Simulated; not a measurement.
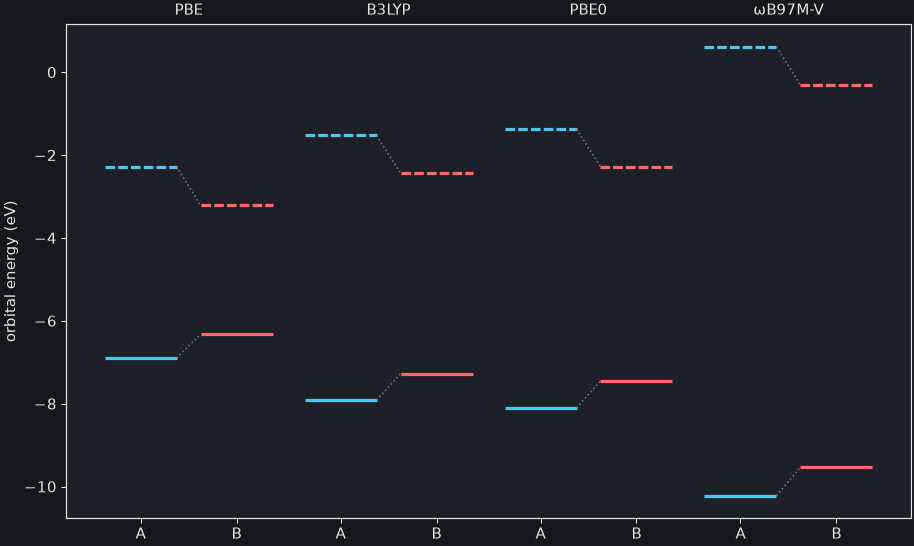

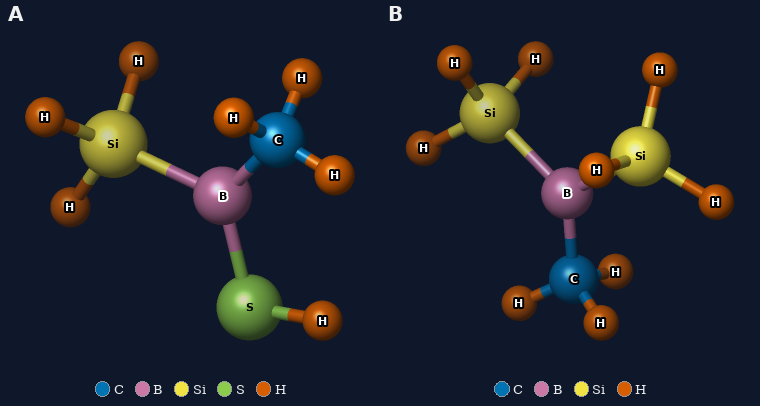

One change: A, CH₇BSSi (SMILES CB([SiH3])S), becomes B, CH₉BSi₂ (SMILES CB([SiH3])[SiH3]). SH on B is replaced by SiH₃. HOMO (solid) and LUMO (dashed) computed in def2-TZVPP at PBE0-D4/def2-TZVP geometries, both minima by their frequencies, gas phase. Empty levels above zero depend strongly on the basis.

Question: What does the change do to HOMO and LUMO?

Answer: PBE: the HOMO rises by 0.57 eV, the LUMO falls by 0.93 eV, and the separation goes from 4.62 to 3.11 eV. B3LYP: the HOMO rises by 0.64 eV, the LUMO falls by 0.91 eV, and the separation goes from 6.39 to 4.84 eV. PBE0: the HOMO rises by 0.65 eV, the LUMO falls by 0.91 eV, and the separation goes from 6.73 to 5.17 eV. ωB97M-V: the HOMO rises by 0.69 eV, the LUMO falls by 0.92 eV, and the separation goes from 10.83 to 9.23 eV.

Question: Do the functionals agree on the effect?

Answer: They agree on the direction for both levels; the HOMO shift lies between 0.57 and 0.69 eV and the LUMO shift between −0.93 and −0.91 eV, while the separations themselves differ by up to 6.2 eV between functionals.
